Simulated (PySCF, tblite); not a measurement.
# C3H7FGeSi: geometry, infrared bands and NMR shifts

Wanted: the infrared bands and NMR shifts of C3H7FGeSi (`[F][GeH2][C]#CC[SiH3]`), by calculation.

Programs: tblite 0.8.0 and PySCF 2.14.0, with density-fitted response routines of our own. Each step states its level of theory. These are calculated values for one molecule in the gas phase, unless marked as measured. Atoms count from 0, in the outputs and in this text.

### Step 1. The starting structure

13 atoms, charge 0, multiplicity 1; geometry from: force field or distance geometry start.

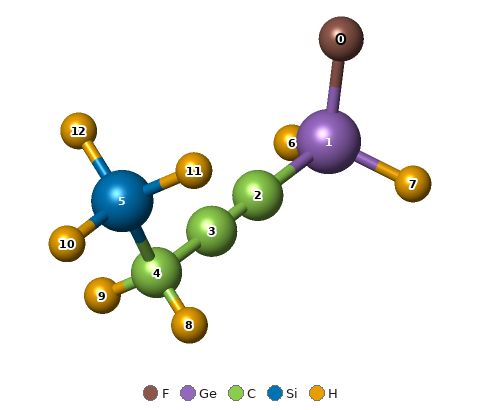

As it starts; fluorine brown, germanium purple, carbon green, silicon blue, hydrogen amber, atoms numbered.

### Step 2. Optimising the geometry with GFN2-xTB

The job: settings as JSON, then the geometry in Å.

```
{"job": {"kind": "relax", "xc": "GFN2-xTB", "basis": "xTB"}, "charge": 0, "multiplicity": 1}
F      3.136000    -1.001300     1.796900
Ge     3.037400    -0.050900     0.309200
C      1.239200     0.169400    -0.174900
C      0.074700     0.325000    -0.502000
C     -1.327100     0.491500    -0.869000
Si    -2.433500    -0.356900     0.366300
H      3.692300     1.335700     0.548400
H      3.803700    -0.793300    -0.808400
H     -1.488400     0.046900    -1.878500
H     -1.572600     1.574300    -0.901200
H     -3.837400    -0.177900    -0.023000
H     -2.114000    -1.794600     0.409300
H     -2.214800     0.232600     1.709300
```

The run is started by

```sh
> OMP_NUM_THREADS=1 python probes_run.py task.json out
```

This one command runs all jobs of the session in turn.

Log:

```text
step      E/eV     max force
  0    -499.25771    1.516
  1    -499.31682    2.178
  2    -499.33412    1.948
  3    -499.36451    0.427
  4    -499.38033    0.390
  5    -499.39786    0.660
  6    -499.40472    0.362
  7    -499.40836    0.177
  8    -499.41077    0.175
  9    -499.41293    0.193
 10    -499.41428    0.118
 11    -499.41494    0.074
 12    -499.41529    0.083
 13    -499.41560    0.071
 14    -499.41601    0.078
 15    -499.41656    0.090
 16    -499.41709    0.081
 17    -499.41748    0.057
 18    -499.41777    0.044
 19    -499.41810    0.057
 20    -499.41848    0.064
 21    -499.41879    0.051
 22    -499.41898    0.043
 23    -499.41914    0.048
 24    -499.41934    0.061
 25    -499.41957    0.067
 26    -499.41976    0.045
 27    -499.41989    0.024
 28    -499.41997    0.029
 29    -499.42006    0.033
 30    -499.42012    0.028
 31    -499.42016    0.013
 32    -499.42018    0.016
 33    -499.42021    0.017
 34    -499.42023    0.012
 35    -499.42024    0.011
 36    -499.42026    0.011
 37    -499.42028    0.013
 38    -499.42030    0.012
 39    -499.42032    0.012
 40    -499.42033    0.011
 41    -499.42036    0.017
 42    -499.42040    0.022
 43    -499.42044    0.025
 44    -499.42050    0.023
 45    -499.42054    0.022
 46    -499.42059    0.025
 47    -499.42065    0.026
 48    -499.42074    0.036
 49    -499.42086    0.034
 50    -499.42093    0.019
 51    -499.42096    0.011
 52    -499.42097    0.007
```

Hardware: 1 thread of Arm Neoverse N1, shared host.

The steps of the relaxation: (not every step is listed)

```csv
step,energy from step 0 (eV),largest force (eV/Å)
0,0.0000,1.5163
1,-0.0591,2.1785
2,-0.0764,1.9484
3,-0.1068,0.4268
4,-0.1226,0.3897
5,-0.1402,0.6601
6,-0.1470,0.3617
7,-0.1507,0.1771
8,-0.1531,0.1748
11,-0.1572,0.0738
14,-0.1583,0.0781
17,-0.1598,0.0565
20,-0.1608,0.0644
23,-0.1614,0.0480
26,-0.1621,0.0455
29,-0.1624,0.0330
32,-0.1625,0.0161
35,-0.1625,0.0106
38,-0.1626,0.0122
41,-0.1627,0.0173
44,-0.1628,0.0226
47,-0.1629,0.0265
48,-0.1630,0.0357
49,-0.1632,0.0343
50,-0.1632,0.0190
51,-0.1633,0.0114
52,-0.1633,0.0072
```

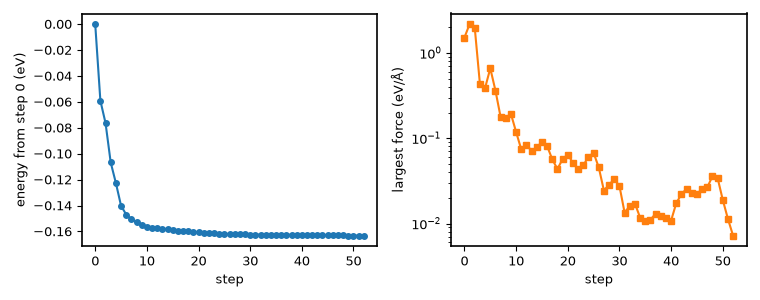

Energy and largest force along the relaxation.

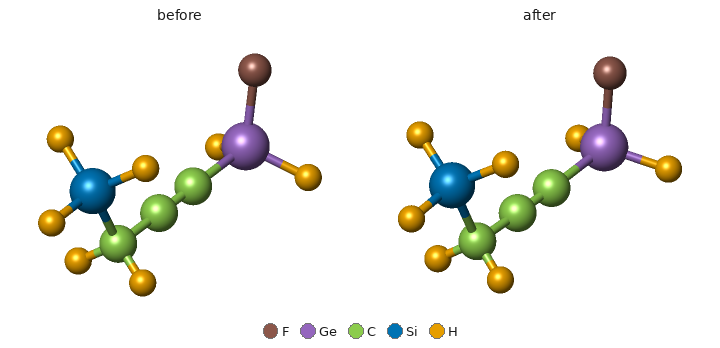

Before and after, at one scale.

Distances of close pairs at the start and the end, largest changes first:

| bond | before (Å) | after (Å) | change (Å) |
| --- | --- | --- | --- |
| C4–Si5 | 1.863 | 1.920 | +0.057 |
| Ge1–H6 | 1.552 | 1.500 | -0.052 |
| Ge1–H7 | 1.545 | 1.500 | -0.046 |
| C3–C4 | 1.459 | 1.435 | -0.024 |
| C4–H8 | 1.115 | 1.092 | -0.023 |
| Si5–H12 | 1.483 | 1.461 | -0.022 |
| F0–Ge1 | 1.768 | 1.749 | -0.020 |
| C4–H9 | 1.111 | 1.092 | -0.019 |

The end geometry stands in the next job.

### Step 3. Infrared spectrum with GFN2-xTB

The job: settings as JSON, then the geometry in Å.

```
{"job": {"kind": "ir", "xc": "GFN2-xTB", "basis": "xTB"}, "charge": 0, "multiplicity": 1}
F      3.014550    -0.943989     1.702938
Ge     3.038707     0.000936     0.231832
C      1.236075     0.230027    -0.264771
C      0.070615     0.361086    -0.556531
C     -1.321612     0.494984    -0.876988
Si    -2.422110    -0.390669     0.423284
H      3.721015     1.266277     0.658827
H      3.829065    -0.862883    -0.705101
H     -1.500938     0.069918    -1.866865
H     -1.577563     1.555733    -0.921549
H     -3.809926    -0.188395    -0.002008
H     -2.089968    -1.813409     0.429125
H     -2.192297     0.220871     1.730077
```

Log:

```text
mode    cm-1     km/mol
  1      11.5      1.64
  2      52.0      2.32
  3      91.4      0.43
  4     123.1      5.09
  5     140.7      2.85
  6     242.7     26.44
  7     302.7      0.97
  8     365.6      7.58
  9     425.0     23.17
 10     475.4    127.23
 11     476.5    129.38
 12     498.1     39.34
 13     567.9    125.45
 14     584.6      0.04
 15     676.9    141.33
 16     713.4     17.97
 17     750.5      1.29
 18     772.1    228.11
 19     774.2    571.60
 20     781.6    243.12
 21     787.7    133.29
 22    1086.6      0.86
 23    1098.7      6.42
 24    1189.0     56.51
 25    1424.7      3.68
 26    1957.0    245.35
 27    2002.5    517.35
 28    2255.6    369.11
 29    2280.3    221.29
 30    2295.4    199.88
 31    2296.3    394.55
 32    2955.8     24.38
 33    2967.8     30.71
```

Hardware: 1 thread of Arm Neoverse N1, shared host.

The strongest bands and the atoms that carry them (share of the mass-weighted mode):

```csv
cm⁻¹,km/mol,atoms
772,228.1,"H11 41 %, H12 40 %"
774,571.6,"H6 28 %, H7 28 %, H11 14 %, H12 14 %"
782,243.1,"H10 49 %, H11 13 %, H12 13 %"
1957,245.3,"H6 50 %, H7 49 %"
2002,517.4,"H7 50 %, H6 48 %"
2256,369.1,H10 96 %
2280,221.3,"C3 50 %, C2 41 %"
2296,394.6,"H12 50 %, H11 46 %"
```

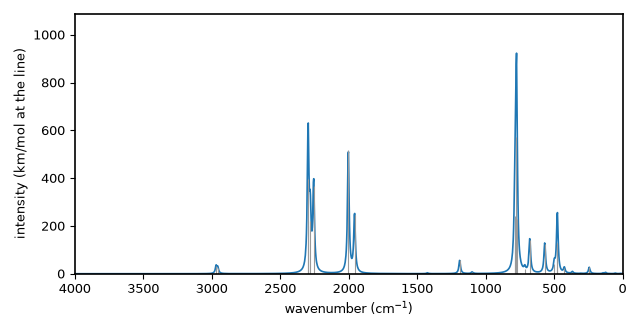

The infrared spectrum from these modes, unscaled. Lines are broadened to a width of 14 cm⁻¹ (Lorentzian).

### Step 4. Nuclear shieldings: PBE0/pcSseg-1

The job, as its differences from that of step 3:

```diff
@@ -1,2 +1,2 @@
-{"job": {"kind": "ir", "xc": "GFN2-xTB", "basis": "xTB"}, "charge": 0, "multiplicity": 1}
+{"job": {"kind": "nmr", "xc": "PBE0", "basis": "pcSseg-1"}, "charge": 0, "multiplicity": 1}
 F      3.014550    -0.943989     1.702938
```

Level: GIAO PBE0/pcSseg-1 NMR shielding, non-relativistic, gas phase.

Log:

```text
coarse grid: 51976 points
cycle   1  E = -2583.8251245111  dE = -2.102e-01  |g| = 1.102e+00  |ddm| = 3.987e+00
cycle   2  E = -2583.6706708532  dE =  1.545e-01  |g| = 1.477e+00  |ddm| = 1.713e+00
cycle   3  E = -2583.9493279083  dE = -2.787e-01  |g| = 2.249e-01  |ddm| = 1.119e+00
cycle   4  E = -2583.9562707917  dE = -6.943e-03  |g| = 6.717e-02  |ddm| = 1.926e-01
cycle   5  E = -2583.9568460871  dE = -5.753e-04  |g| = 1.477e-02  |ddm| = 6.269e-02
cycle   6  E = -2583.9568822858  dE = -3.620e-05  |g| = 8.562e-03  |ddm| = 1.643e-02
cycle   7  E = -2583.9569002723  dE = -1.799e-05  |g| = 1.086e-03  |ddm| = 6.523e-03
cycle   8  E = -2583.9569005409  dE = -2.686e-07  |g| = 3.337e-04  |ddm| = 1.376e-03
final grid: 107800 points
cycle   9  E = -2583.9568462512  dE = -3.147e-08  |g| = 4.124e-04  |ddm| = 1.266e-03
cycle  10  E = -2583.9568462204  dE =  3.076e-08  |g| = 5.464e-04  |ddm| = 8.477e-04
cycle  11  E = -2583.9568462875  dE = -6.715e-08  |g| = 1.191e-04  |ddm| = 4.874e-04
cycle  12  E = -2583.9568462909  dE = -3.395e-09  |g| = 1.361e-05  |ddm| = 8.542e-05
cycle  13  E = -2583.9568462910  dE = -2.547e-11  |g| = 5.511e-06  |ddm| = 1.146e-05
converged SCF energy = -2583.9568462910

GIAO shielding tensors (ppm)
atom      isotropic    diamagn.    paramagn.     s11        s22        s33       span
  0 F      409.768     476.485     -66.717    386.205    386.745    456.355     70.149
  1 Ge    1372.813    2753.891   -1381.077   1278.127   1309.383   1530.930    252.802
  2 C      105.579     270.819    -165.240     22.383     26.680    267.673    245.290
  3 C       69.053     269.101    -200.048    -31.043    -25.607    263.810    294.853
  4 C      185.260     254.238     -68.978    174.624    176.843    204.313     29.690
  5 Si     416.757     879.143    -462.386    389.688    405.282    455.301     65.613
  6 H       26.275      27.441      -1.166     19.812     21.358     37.654     17.842
  7 H       26.274      27.438      -1.164     19.808     21.359     37.656     17.848
  8 H       29.784      29.366       0.418     24.387     28.371     36.594     12.207
  9 H       29.791      29.344       0.447     24.390     28.366     36.617     12.227
 10 H       27.705      28.026      -0.321     24.384     25.279     33.451      9.067
 11 H       27.626      29.114      -1.488     24.458     26.228     32.191      7.733
 12 H       27.626      29.110      -1.484     24.459     26.227     32.193      7.735
```

Wall time 41 s (1 thread of Arm Neoverse N1, shared host); peak memory 0.72 GiB.

Shifts follow as δ = σ(reference) − σ, with reference shieldings (ppm) from runs at the same level and on the same kind of geometry: ¹H TMS 31.72, ¹³C TMS 186.9, ²⁹Si TMS 349.2, ¹⁹F CFCl3 170.9, ⁷³Ge GeMe4 1331. The references are single molecules in the gas phase, so shifts against H2O, NH3, PH3, H3PO4 or CFCl3 are not on the usual liquid scales and can be off by tens of ppm. Atoms listed in one row are averaged.

```csv
atoms,environment,σ (ppm),δ (ppm)
C3,alkyne carbon,69.1,117.9
C2,alkyne carbon,105.6,81.3
C4,propargylic sp3 CH2 bonded to Si,185.3,1.7
"H6, H7","hydrogen on a germanium bonded to C, F",26.27,5.44
"H10, H11, H12",hydrogen on a silicon bonded to C,27.65,4.06
"H8, H9",hydrogen on a propargylic sp3 CH2 bonded to Si,29.79,1.93
F0,fluorine bonded to Ge,409.8,-238.8
Ge1,"germanium bonded to C, F, 2 H",1373,-42
Si5,"silicon bonded to C, 3 H",416.8,-67.6
```

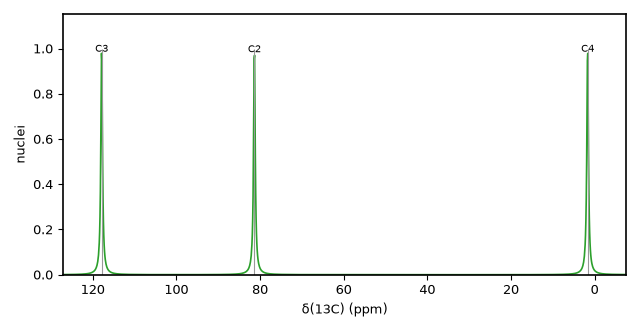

¹³C lines at the computed shifts, without couplings. Lines are broadened to a width of 0.46 ppm (Lorentzian).

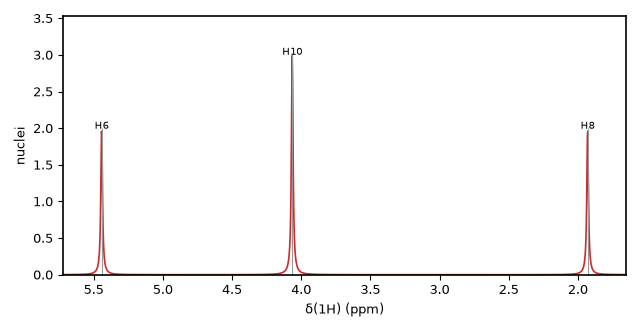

¹H lines at the computed shifts, without couplings. Lines are broadened to a width of 0.01 ppm (Lorentzian).

Charges from the same density, by scheme (e):

```
atoms  Mulliken    IAO  Hirshfeld  ESP fit
   F0     -0.51  -0.54      -0.27    -0.34
  Ge1      0.83   0.99       0.46     0.64
   C2     -0.48  -0.39      -0.19    -0.37
   C3     -0.03   0.02      -0.02     0.05
   C4     -0.46  -0.55      -0.14    -0.24
  Si5      0.54   0.64       0.34     0.47
```

Mulliken charges:

F0 -0.51; Ge1 0.83; C2 -0.48; C3 -0.03; C4 -0.46; Si5 0.54; H6 -0.02; H7 -0.02; H8 0.18; H9 0.18; H10 -0.09; H11 -0.06; H12 -0.06

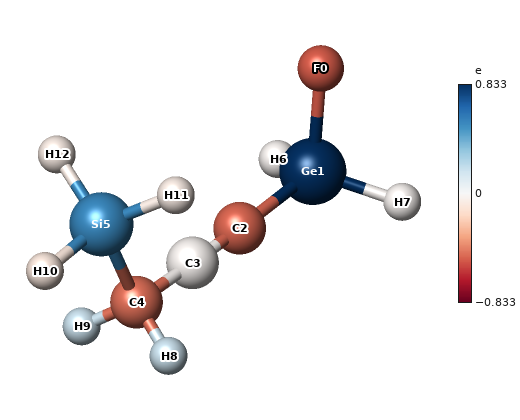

Mulliken charges, as colours on the atoms.

Mayer bond orders: F0–Ge1 0.80, Ge1–C2 0.88, C2–C3 2.66, C3–C4 1.10, C4–Si5 0.86.

### Step 5. Outcome

| quantity | value |
| --- | --- |
| strongest single infrared mode (GFN2-xTB) | 774 cm⁻¹, 572 km/mol |
| zero-point energy (GFN2-xTB) | 47.8 kcal/mol |
| ¹³C shifts against TMS (PBE0/pcSseg-1) | 117.9, 81.3, 1.7 ppm |
| ¹H shifts against TMS (PBE0/pcSseg-1, means over atoms taken as alike) | 5.44, 4.06, 1.93 ppm |
| ¹⁹F shifts against CFCl3 (PBE0/pcSseg-1) | -238.8 ppm |
| ⁷³Ge shifts against GeMe4 (PBE0/pcSseg-1) | -42 ppm |
| ²⁹Si shifts against TMS (PBE0/pcSseg-1) | -67.6 ppm |

What this shows: Relaxing lowered the energy by 0.163 eV in 52 steps; the close pair that moved most is C4–Si5, from 1.863 to 1.920 Å. All 33 modes are real, so the xTB geometry is a minimum. Unscaled tight-binding wavenumbers are off by several per cent, some by more. Its intensities can rank the bands wrongly. At PBE0/pcSseg-1: Shielding is most anisotropic at C3 (span 295 ppm, paramagnetic term -200 ppm). Spin-orbit coupling is left out, which matters for shieldings and couplings at and beside the heavy atoms.
